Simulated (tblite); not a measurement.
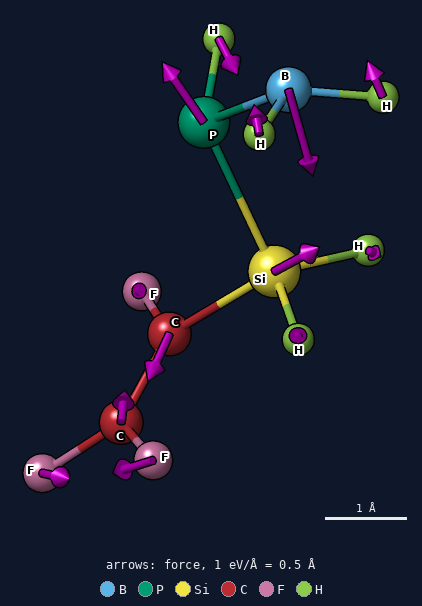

Starting geometry of C$_{2}$H$_{5}$BF$_{3}$PSi with the computed forces as purple arrows. Style: ball-and-stick. Shown from a free direction.

These are results of GFN2-xTB geometry optimisation, gas phase (tblite), not measurements. 

Question: Is this structure relaxed? If not, where do the atoms go?

Answer: It isn't relaxed: the largest force vector, on the B atom, is 2.45 eV/Å. The final displacements have little in common with the starting forces (cosine between the two patterns 0.21). An H atom moves most after the best rigid fit: 1.69 Å. Largest moves by element: H 1.69 Å, F 0.77 Å, P 0.67 Å, Si 0.44 Å, B 0.41 Å, C 0.33 Å. Among the contacts that change: B–P 1.962 → 1.829 Å, H–P 1.451 → 1.383 Å, C–Si 1.849 → 1.900 Å, B–H 1.198 → 1.170 Å. Bond angles that change, for instance: F–C–F 120.2° → 110.1°, P–B–H 112.5° → 121.0°, Si–C–C 117.3° → 125.5°. Among other motions, groups turn about P–Si by about 40°. After 122 geometry steps the energy has fallen by 123.5 kJ/mol. Cost: 0.91 s on 1 thread of Arm Neoverse V1, on a shared host.
